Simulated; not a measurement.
# Image charges in a defect calculation: Mg_Al in AlN

Mg on an Al site (Mg_Al) in AlN (P6₃mc), in a supercell of 96 atoms. The total energies were computed with r²SCAN. The same total energies are turned into formation energies twice: with the image charges screened by the host's static dielectric constant, and with no image correction.

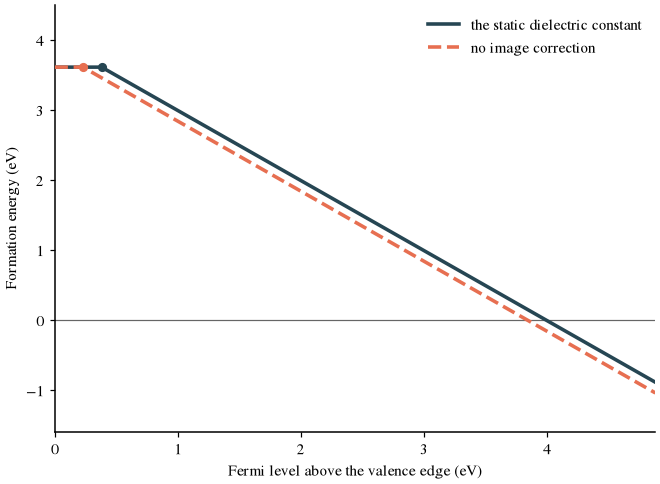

| charge state | static dielectric constant (eV) | no image correction (eV) | difference (eV) |
| --- | --- | --- | --- |
| 0 | 3.61 | 3.61 | 0.00 |
| −1 | 4.00 | 3.84 | −0.15 |

A very large dielectric constant was given, which removes the image correction; the state −1 shifts down by 0.15 eV, while the neutral one stays. ε(0/−1) moves from 0.38 to 0.23 eV above the valence edge. Energies are for the Fermi level at the valence edge, with pure elements as references.

Wall times in the study that this comes from, which may hold more runs than are used here, all on 4 threads of Intel Xeon Gold 6455B (Sapphire Rapids), shared host:

| run | level | formula | atoms | charge | k-mesh | cutoff | runs | wall time |
| --- | --- | --- | --- | --- | --- | --- | --- | --- |
| relaxation of atoms | r2SCAN, spin-polarised | MgAl47N48 | 96 | 0 | 1×1×1 | 500 eV | 1 | 1.7 min |
| relaxation of atoms | r2SCAN | MgAl47N48 | 96 | -1 | 1×1×1 | 500 eV | 1 | 30 s |
| relaxation of atoms | r2SCAN | AlN | 24 | 0 | 2×2×1 | 500 eV | 1 | 1.9 s |
| SCF and fields at the nuclei, from a saved state | r2SCAN, spin-polarised | MgAl47N48 | 96 | 0 | 1×1×1 | 500 eV | 1 | 21 s |
| SCF, from a saved state | r2SCAN | MgAl47N48 | 96 | -1 | 1×1×1 | 500 eV | 10 | 6.3 to 8.3 s each |
| SCF, from a saved state | r2SCAN, spin-polarised | MgAl47N48 | 96 | 0 | 1×1×1 | 500 eV | 10 | 13 to 22 s each |
| SCF | r2SCAN | AlN | 24 | 0 | 2×2×1 | 500 eV | 1 | 0.98 s |
| SCF and bands | r2SCAN | AlN | 4 | 0 | 10×10×6 | 500 eV | 2 | 1.3 to 1.7 s each |
| place-levels (post-processing) | r2SCAN | MgAl47N48 | 96 | 0 | – | – | 1 | 0.19 s |
| SCF | r2SCAN, spin-polarised | MgAl47N48 | 96 | 0 | 1×1×1 | 820 eV | 1 | 50 s |
| SCF, from a saved state | r2SCAN, spin-polarised | MgAl47N48 | 96 | 0 | 1×1×1 | 820 eV | 4 | 44 to 48 s each |
| SCF and states at listed k-points, from a saved state | r2SCAN | AlN | 4 | 0 | 10×10×6 | 500 eV | 1 | 0.72 s |
| phonons of some atoms, from a saved state | r2SCAN | MgAl47N48 | 96 | -1 | 1×1×1 | 500 eV | 1 | 51 s |
| place-levels (post-processing) (altered settings) | r2SCAN | MgAl47N48 | 96 | 0 | – | – | 1 | 0.19 s |

Each time is that of one step. Some steps read the files of earlier runs, which need not all be listed here.
